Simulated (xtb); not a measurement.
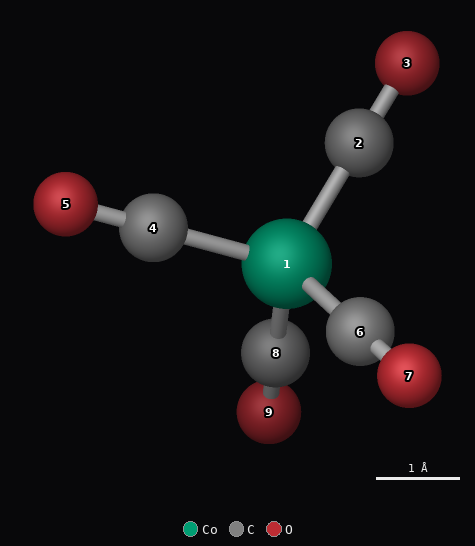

The input geometry (ball-and-stick view, seen at a tilt; atoms are numbered from 1 in the order of the input). Sticks mark near contacts.

**Geometry relaxation, with input and output: C4CoO4 (charge −1) (part 1 of 3)**

System: C4CoO4, charge −1, SMILES [O+]#[C-]->[Co-](<-[C-]#[O+])(<-[C-]#[O+])<-[C-]#[O+].
Method: GFN2-xTB (xtb 6.7.1).

The geometry comes from this level: GFN2-xTB.

The program's output
```
* xtb version 6.7.1
   ID    Z sym.   atoms
    1   27 Co     1
    2    6 C      2, 4, 6, 8
    3    8 O      3, 5, 7, 9

           -------------------------------------------------
          |                Calculation Setup                |
           -------------------------------------------------

          program call               : xtb start.xyz --input detailed.inp --opt vtight --gfn 2
          coordinate file            : start.xyz
          omp threads                :                     1

           -------------------------------------------------
          |                 G F N 2 - x T B                 |
           -------------------------------------------------

      * Hamiltonian:
        H0-scaling (s, p, d)           1.850000    2.230000    2.230000
        zeta-weighting                 0.500000
      * Dispersion:
        s8                             2.700000
        a1                             0.520000
        a2                             5.000000
        s9                             5.000000
      * Repulsion:
        kExp                           1.500000    1.000000
        rExp                           1.000000
      * Coulomb:
        alpha                          2.000000
        third order                    shell-resolved
        anisotropic                    true
        a3                             3.000000
        a5                             4.000000
        cn-shift                       1.200000
        cn-exp                         4.000000
        max-rad                        5.000000

          ...................................................
          :                      SETUP                      :
          :.................................................:
          :  # basis functions                  42          :
          :  # atomic orbitals                  41          :
          :  # shells                           19          :
          :  # electrons                        50          :
          :  max. iterations                   250          :
          :  Hamiltonian                  GFN2-xTB          :
          :  restarted?                      false          :
          :  GBSA solvation                  false          :
          :  PC potential                    false          :
          :  electronic temp.          300.0000000     K    :
          :  accuracy                    1.0000000          :
          :  -> integral cutoff          0.2500000E+02      :
          :  -> integral neglect         0.1000000E-07      :
          :  -> SCF convergence          0.1000000E-05 Eh   :
          :  -> wf. convergence          0.1000000E-03 e    :
          :  Broyden damping             0.4000000          :
          :  net charge                         -1          :
          :  unpaired electrons                  0          :
          ...................................................

 iter      E             dE          RMSdq      gap      omega  full diag
   1    -28.5843772 -0.285844E+02  0.128E+01    4.71       0.0  T
   2    -28.7675828 -0.183206E+00  0.673E+00    2.32       1.0  T
   3    -28.8758921 -0.108309E+00  0.520E+00    3.47       1.0  T
   4    -28.9140990 -0.382069E-01  0.200E+00    2.66       1.0  T
   5    -28.9383028 -0.242038E-01  0.217E-01    2.90       1.0  T
   6    -28.9379209  0.381855E-03  0.299E-01    2.95       1.0  T
   7    -28.9383762 -0.455291E-03  0.529E-02    2.92       1.0  T
   8    -28.9383753  0.906037E-06  0.827E-02    2.91       1.0  T
   9    -28.9383971 -0.217891E-04  0.383E-02    2.92       1.0  T
  10    -28.9384023 -0.522914E-05  0.143E-03    2.93      23.3  T
  11    -28.9384023  0.183508E-08  0.176E-03    2.93      18.9  T
  12    -28.9384023 -0.542727E-08  0.132E-03    2.93      25.2  T
  13    -28.9384023 -0.364946E-08  0.898E-04    2.93      37.1  T
  14    -28.9384023 -0.312327E-08  0.454E-06    2.93    7347.3  T

   *** convergence criteria satisfied after 14 iterations ***

         #    Occupation            Energy/Eh            Energy/eV
      -------------------------------------------------------------
         1        2.0000           -0.6002426             -16.3334
       ...           ...                  ...                  ...
        19        2.0000           -0.3206450              -8.7252
        20        2.0000           -0.3204785              -8.7207
        21        2.0000           -0.2227097              -6.0602
        22        2.0000           -0.2226174              -6.0577
        23        2.0000           -0.2055904              -5.5944
        24        2.0000           -0.2055685              -5.5938
        25        2.0000           -0.2054961              -5.5918 (HOMO)
        26                         -0.0979942              -2.6666 (LUMO)
        27                         -0.0979628              -2.6657
        28                         -0.0977681              -2.6604
        29                         -0.0850635              -2.3147
        30                         -0.0849592              -2.3119
       ...                                ...                  ...
        41                          0.9872022              26.8631
      -------------------------------------------------------------
                  HL-Gap            0.1075019 Eh            2.9253 eV
             Fermi-level           -0.1517451 Eh           -4.1292 eV

 SCC (total)                   0 d,  0 h,  0 min,  0.009 sec
 SCC setup                      ...        0 min,  0.000 sec (  0.854%)
 Dispersion                     ...        0 min,  0.000 sec (  0.501%)
 classical contributions        ...        0 min,  0.000 sec (  0.126%)
 integral evaluation            ...        0 min,  0.001 sec ( 14.052%)
 iterations                     ...        0 min,  0.005 sec ( 54.097%)
 molecular gradient             ...        0 min,  0.003 sec ( 29.226%)
 printout                       ...        0 min,  0.000 sec (  1.054%)

         :::::::::::::::::::::::::::::::::::::::::::::::::::::
         ::                     SUMMARY                     ::
         :::::::::::::::::::::::::::::::::::::::::::::::::::::
         :: total energy             -28.660579792594 Eh    ::
         :: gradient norm              0.000558964352 Eh/a0 ::
         :: HOMO-LUMO gap              2.925274939117 eV    ::
         ::.................................................::
         :: SCC energy               -28.938377077663 Eh    ::
         :: -> isotropic ES            0.095305772075 Eh    ::
         :: -> anisotropic ES          0.014341349624 Eh    ::
         :: -> anisotropic XC          0.005660238656 Eh    ::
         :: -> dispersion             -0.007484477002 Eh    ::
         :: repulsion energy           0.277797285069 Eh    ::
         :: add. restraining           0.000000000000 Eh    ::
         :: total charge              -1.000000000000 e     ::
         :::::::::::::::::::::::::::::::::::::::::::::::::::::

      -----------------------------------------------------------
     |                   =====================                   |
     |                        A N C O P T                        |
     |                   =====================                   |
     |               Approximate Normal Coordinate               |
     |                Rational Function Optimizer                |
      -----------------------------------------------------------
      -----------------------------------------------------------
     |                   =====================                   |
     |                        A N C O P T                        |
     |                   =====================                   |
     |               Approximate Normal Coordinate               |
     |                Rational Function Optimizer                |
      -----------------------------------------------------------

          ...................................................
          :                      SETUP                      :
          :.................................................:
          :   optimization level         verytight          :
          :   max. optcycles                   200          :
          :   ANC micro-cycles                  20          :
          :   degrees of freedom                21          :
          :.................................................:
          :   RF solver                   davidson          :
          :   write xtbopt.log                true          :
          :   linear?                        false          :
          :   energy convergence         0.1000000E-06 Eh   :
          :   grad. convergence          0.2000000E-03 Eh/α :
          :   maxmium RF displ.          1.0000000          :
          :   Hlow (freq-cutoff)         0.1000000E-01      :
          :   Hmax (freq-cutoff)         5.0000000          :
          :   S6 in model hess.         20.0000000          :
          ...................................................

generating ANC from exact Hessian ...
Using Lindh-Hessian (1995)
 Shifting diagonal of input Hessian by    9.8863701066267615E-003
 Lowest  eigenvalues of input Hessian
    0.000000    0.000000    0.000000    0.000000    0.000000    0.000000
    0.010000    0.010091    0.010288    0.010319    0.023017    0.031020
    0.037034    0.048445    0.055061    0.210079    0.299495    0.302273
 Highest eigenvalues
    0.844789    0.860994    2.328908    2.427138    2.429264    2.431087

........................................................................
.............................. CYCLE    1 ..............................
........................................................................

 iter      E             dE          RMSdq      gap      omega  full diag
   1    -28.9384023 -0.289384E+02  0.871E-06    2.93       0.0  T
   2    -28.9384023  0.568434E-13  0.662E-06    2.93    5038.9  T
   3    -28.9384023 -0.351719E-12  0.189E-06    2.93   17640.5  T
     SCC iter.                  ...        0 min,  0.002 sec
     gradient                   ...        0 min,  0.003 sec
 * total energy  :   -28.6605798 Eh     change       -0.4973799E-13 Eh
   gradient norm :     0.0005590 Eh/α   predicted     0.0000000E+00 (-100.00%)
   displ. norm   :     0.0130202 α      lambda       -0.1967882E-05
   maximum displ.:     0.0077515 α      in ANC's #1, #5, #7, ...

........................................................................
.............................. CYCLE    2 ..............................
........................................................................

 iter      E             dE          RMSdq      gap      omega  full diag
   1    -28.9384835 -0.289385E+02  0.397E-02    2.92       0.0  T
   2    -28.9384835  0.395291E-07  0.232E-02    2.92       1.4  T
   3    -28.9384803  0.312544E-05  0.171E-02    2.93       1.9  T
   4    -28.9384838 -0.350372E-05  0.160E-03    2.92      20.9  T
   5    -28.9384838 -0.367294E-08  0.907E-04    2.92      36.7  T
   6    -28.9384838 -0.187529E-08  0.500E-04    2.92      66.6  T
     SCC iter.                  ...        0 min,  0.002 sec
     gradient                   ...        0 min,  0.003 sec
 * total energy  :   -28.6605781 Eh     change        0.1737103E-05 Eh
   gradient norm :     0.0010453 Eh/α   predicted    -0.9850477E-06 (-156.71%)
   displ. norm   :     0.0110285 α      lambda       -0.4389422E-05
   maximum displ.:     0.0064307 α      in ANC's #1, #5, #3, ...

........................................................................
.............................. CYCLE    3 ..............................
........................................................................

 iter      E             dE          RMSdq      gap      omega  full diag
   1    -28.9385606 -0.289386E+02  0.310E-02    2.93       0.0  T
   2    -28.9385606  0.194647E-07  0.180E-02    2.93       1.8  T
   3    -28.9385588  0.182068E-05  0.133E-02    2.93       2.5  T
   4    -28.9385608 -0.204027E-05  0.125E-03    2.93      26.7  T
   5    -28.9385608 -0.205924E-08  0.695E-04    2.93      47.9  T
   6    -28.9385608 -0.131725E-08  0.391E-04    2.93      85.2  T
     SCC iter.                  ...        0 min,  0.002 sec
     gradient                   ...        0 min,  0.003 sec
 * total energy  :   -28.6605821 Eh     change       -0.4022911E-05 Eh
   gradient norm :     0.0004736 Eh/α   predicted    -0.2195495E-05 ( -45.43%)
   displ. norm   :     0.0128775 α      lambda       -0.1336362E-05
   maximum displ.:     0.0094776 α      in ANC's #5, #4, #3, ...

........................................................................
.............................. CYCLE    4 ..............................
........................................................................

 iter      E             dE          RMSdq      gap      omega  full diag
   1    -28.9384403 -0.289384E+02  0.250E-02    2.92       0.0  T
   2    -28.9384403  0.181875E-07  0.152E-02    2.93       2.2  T
   3    -28.9384393  0.103330E-05  0.107E-02    2.92       3.1  T
   4    -28.9384404 -0.114272E-05  0.763E-04    2.93      43.7  T
   5    -28.9384404 -0.244278E-08  0.428E-04    2.93      77.8  T
   6    -28.9384404 -0.739966E-09  0.232E-04    2.93     143.8  T
     SCC iter.                  ...        0 min,  0.002 sec
     gradient                   ...        0 min,  0.003 sec
 * total energy  :   -28.6605834 Eh     change       -0.1333745E-05 Eh
   gradient norm :     0.0002905 Eh/α   predicted    -0.6667942E-06 ( -50.01%)
   displ. norm   :     0.0441210 α      lambda       -0.3726165E-05
   maximum displ.:     0.0342318 α      in ANC's #5, #7, #2, ...

........................................................................
.............................. CYCLE    5 ..............................
........................................................................

 iter      E             dE          RMSdq      gap      omega  full diag
   1    -28.9381075 -0.289381E+02  0.828E-02    2.92       0.0  T
   2    -28.9381070  0.474066E-06  0.518E-02    2.92       1.0  T
   3    -28.9380894  0.176694E-04  0.399E-02    2.92       1.0  T
   4    -28.9381093 -0.198970E-04  0.250E-03    2.92      13.3  T
   5    -28.9381093 -0.249689E-07  0.131E-03    2.92      25.5  T
   6    -28.9381093 -0.417172E-08  0.798E-04    2.92      41.8  T
   7    -28.9381093 -0.261884E-08  0.143E-04    2.92     232.7  T
     SCC iter.                  ...        0 min,  0.003 sec
     gradient                   ...        0 min,  0.003 sec
 * total energy  :   -28.6605808 Eh     change        0.2574301E-05 Eh
   gradient norm :     0.0014845 Eh/α   predicted    -0.1866077E-05 (-172.49%)
   displ. norm   :     0.0161913 α      lambda       -0.5752898E-05
   maximum displ.:     0.0096981 α      in ANC's #5, #2, #7, ...

........................................................................
.............................. CYCLE    6 ..............................
........................................................................

 iter      E             dE          RMSdq      gap      omega  full diag
   1    -28.9384966 -0.289385E+02  0.377E-02    2.93       0.0  T
   2    -28.9384965  0.114546E-06  0.239E-02    2.93       1.4  T
   3    -28.9384945  0.200494E-05  0.187E-02    2.93       1.8  T
   4    -28.9384972 -0.276167E-05  0.188E-03    2.93      17.7  T
   5    -28.9384972 -0.171260E-07  0.978E-04    2.93      34.1  T
   6    -28.9384972 -0.649841E-08  0.451E-04    2.93      74.0  T
     SCC iter.                  ...        0 min,  0.002 sec
     gradient                   ...        0 min,  0.003 sec
 * total energy  :   -28.6605852 Eh     change       -0.4388778E-05 Eh
   gradient norm :     0.0002512 Eh/α   predicted    -0.2878156E-05 ( -34.42%)
   displ. norm   :     0.0045548 α      lambda       -0.2440088E-06
   maximum displ.:     0.0024747 α      in ANC's #2, #4, #5, ...

........................................................................
.............................. CYCLE    7 ..............................
........................................................................

 iter      E             dE          RMSdq      gap      omega  full diag
   1    -28.9384465 -0.289384E+02  0.113E-02    2.93       0.0  T
   2    -28.9384465  0.328396E-08  0.673E-03    2.93       5.0  T
   3    -28.9384463  0.196322E-06  0.510E-03    2.93       6.5  T
   4    -28.9384465 -0.226405E-06  0.426E-04    2.93      78.3  T
   5    -28.9384465 -0.556550E-09  0.252E-04    2.93     132.3  T
     SCC iter.                  ...        0 min,  0.002 sec
     gradient                   ...        0 min,  0.003 sec
 * total energy  :   -28.6605851 Eh     change        0.1158530E-06 Eh
   gradient norm :     0.0002836 Eh/α   predicted    -0.1222866E-06 (-205.55%)
   displ. norm   :     0.0051461 α      lambda       -0.4543817E-06
   maximum displ.:     0.0029645 α      in ANC's #5, #1, #2, ...

........................................................................
.............................. CYCLE    8 ..............................
........................................................................
```

The xtb run behind this (9 atoms in its input) took 0.11 s (wall time) on one thread of Intel Xeon at 2.7 GHz. Launch command: `xtb start.xyz --input detailed.inp --opt vtight --gfn 2 > xtb.out 2> xtb.err`. The host was shared, so the time is rough.
